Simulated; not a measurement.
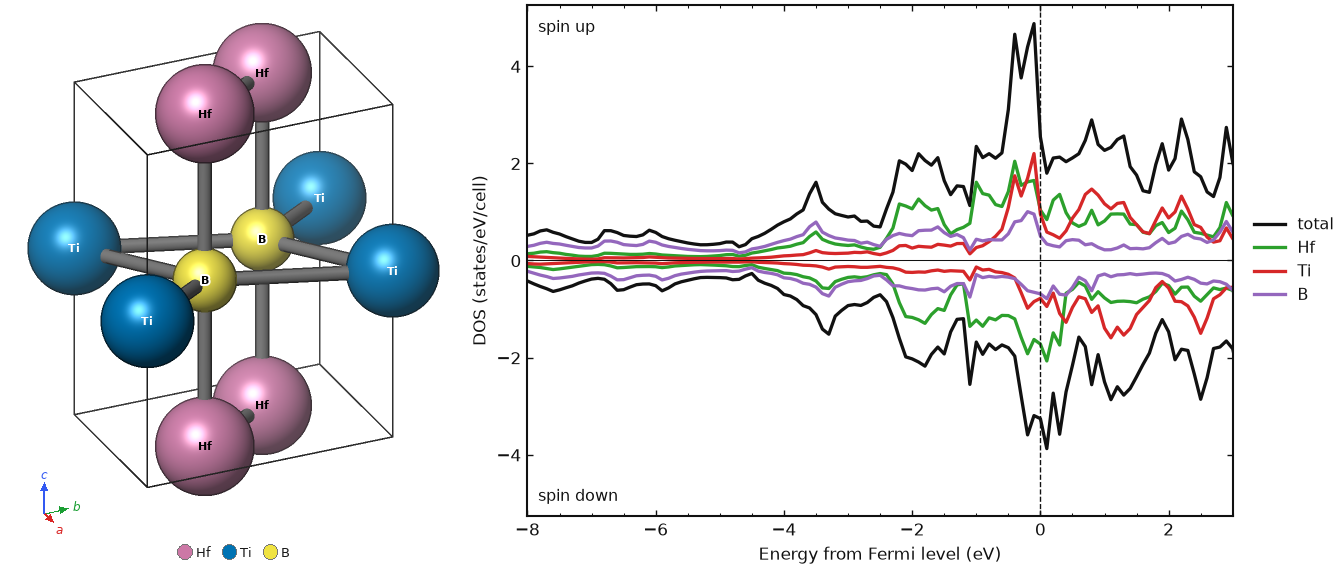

Density of states, beside the structure. Energies are counted from the Fermi level. The partial curves are projected on Löwdin-orthogonalised atomic shells. Spin-down states are drawn negative.

System: Hf$_{2}$TiB$_{2}$, space group P6/mmm, 5 atoms in the cell.

Space group P6/mmm (No. 191). a = 4.511 Å, b = 4.511 Å, c = 4.616 Å, α = 90.00°, β = 90.00°, γ = 120.00°
```tsv
atom	site	symmetry	x	y	z
Hf	2c	-6m2	0.3333	0.6667	0.0000
Ti	1b	6/mmm	0.0000	0.0000	0.5000
B	2d	-6m2	0.3333	0.6667	0.5000
```

DFT PBE, scalar-relativistic, plane waves, PAW, spin-polarised, 12×12×8 k mesh, Gaussian smearing of 0.1 eV.

Question: What is the density of states at the Fermi level?

Answer: It is a metal. The density of states at the Fermi level is about 6.5 per eV and cell (mean within 0.25 eV), or 1.3 per atom.

Question: How spin-polarised are the states at the Fermi level?

Answer: At the Fermi level spin up gives about 3.1 and spin down about 3.3 states per eV, a polarisation (up − down)/(up + down) of about 0.0.

Question: Is the cell magnetic? Give the net moment.

Answer: The two spin channels differ: the cell has a net moment of 1.0 μB, with spin up in the majority.

Question: What carries the states at the Fermi level?

Answer: By projected weight, the states within 0.3 eV of the Fermi level are Hf (50 %), Ti (30 %) and B (20 %).

The structure is an invented one, so it need not be a known or stable phase. Spin-orbit coupling is left out, which matters for Hf.

Cost: the run behind this (5 atoms in its input, 2 SCF iterations) took 2 min of wall time on one thread of Intel Xeon Platinum 8488C (Sapphire Rapids), with a peak memory of 0.82 GiB. The command was `dft run input.yaml --threads 1 --pin off --max-ram 2560MiB --backend cpu --events-out ev --progress --plain --runs-dir out`. The host was shared, and the program was a development build.
